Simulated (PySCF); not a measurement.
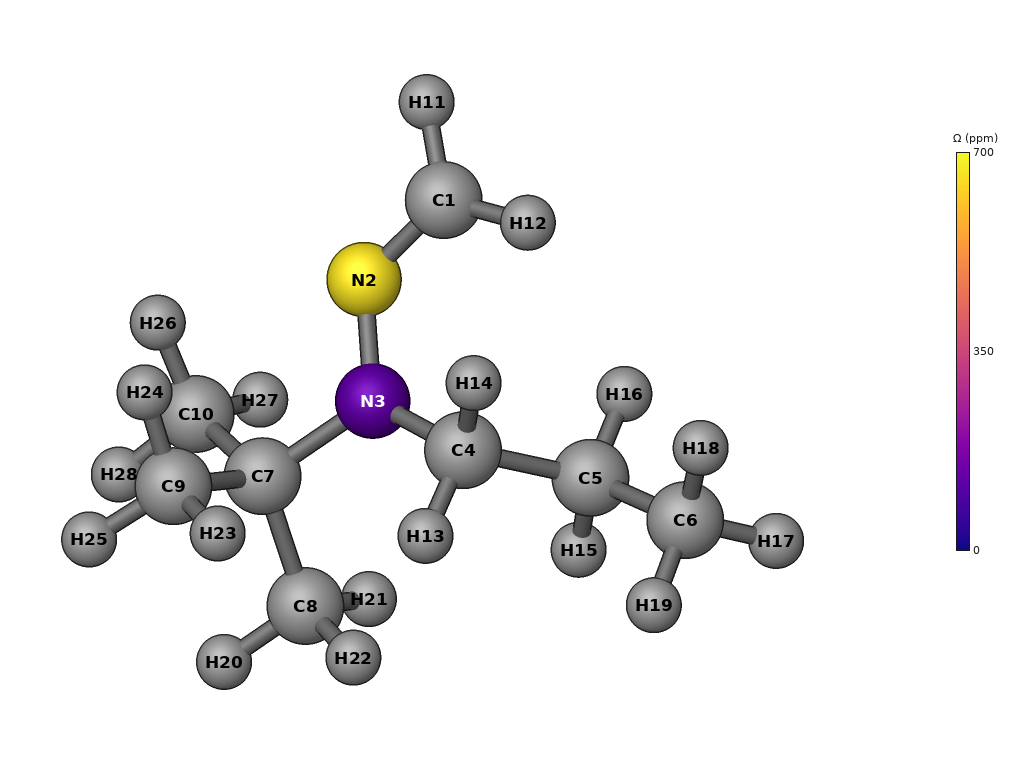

The N atoms are coloured by the span of their shielding tensor. Computed geometry: PBE0-D3(BJ)/def2-SVP optimisation. No frequency run is at hand to confirm it as a minimum. Level of theory: GIAO mPW1PW91/pcSseg-1 NMR shielding, non-relativistic, gas phase (PySCF 2.14.0). Principal shieldings σ11 ≤ σ22 ≤ σ33, span Ω = σ33 − σ11, skew κ = 3(σiso − σ22)/Ω.

Question: Which N atom has the most anisotropic shielding?

Answer: N2, with a span of 663 ppm.

Give the shielding tensors of the N atoms.

| atom | σ11 | σ22 | σ33 | σiso | Ω | κ |
| --- | --- | --- | --- | --- | --- | --- |
| N2 | −449.2 | −159.6 | 214.2 | −131.5 | 663.4 | 0.13 |
| N3 | 26.1 | 127.5 | 149.3 | 101.0 | 123.2 | −0.65 |

Shieldings and span in ppm.

Timing: the mPW1PW91/pcSseg-1 NMR shielding run behind this (28 atoms in its input) needed 52 s of wall time on one thread of AMD EPYC 9R45, with a peak memory of 1.3 GiB. The host was shared, so the time is rough.
